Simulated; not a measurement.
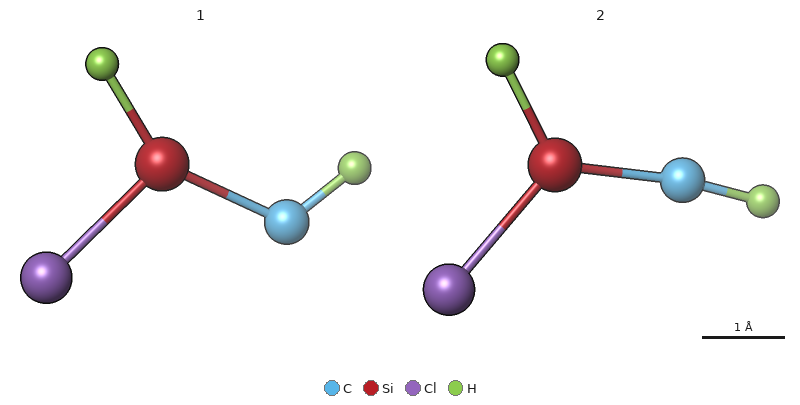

Two geometries of CH2ClSi (multiplicity 2), drawn at one scale. One is the start of a relaxation, the other its converged end. Style: ball-and-stick. Shown from a free direction.

Method: UKS PBE0-D4/def2-TZVP. Settings: force threshold 0.005 eV/Å; at most 200 steps.

Q: Which geometry has the lower energy?

A: Structure 2 is the relaxed one. The energy falls by 0.702 eV in 12 accepted moves (13 points after the start). The largest force component goes from 3.1 to 0.00012 eV/Å. The line search rejected the trial step at point 10 of the run, counted from 0. The atom that moves furthest after the best rigid fit is the C atom (0.52 Å). Largest moves by element: C 0.52 Å, H 0.42 Å, Cl 0.15 Å, Si 0.09 Å. Among the contacts that change: C–Si 1.766 → 1.658 Å, C–H 1.090 → 1.072 Å, Cl–Si 2.023 → 2.032 Å. Among the angles between lasting bonds that change: Si–C–H 118.9° → 172.5°, C–Si–H 146.6° → 124.9°, C–Si–Cl 112.7° → 124.6°. The run took 47 s on 2 threads of Arm Neoverse V1, with other jobs on the host.
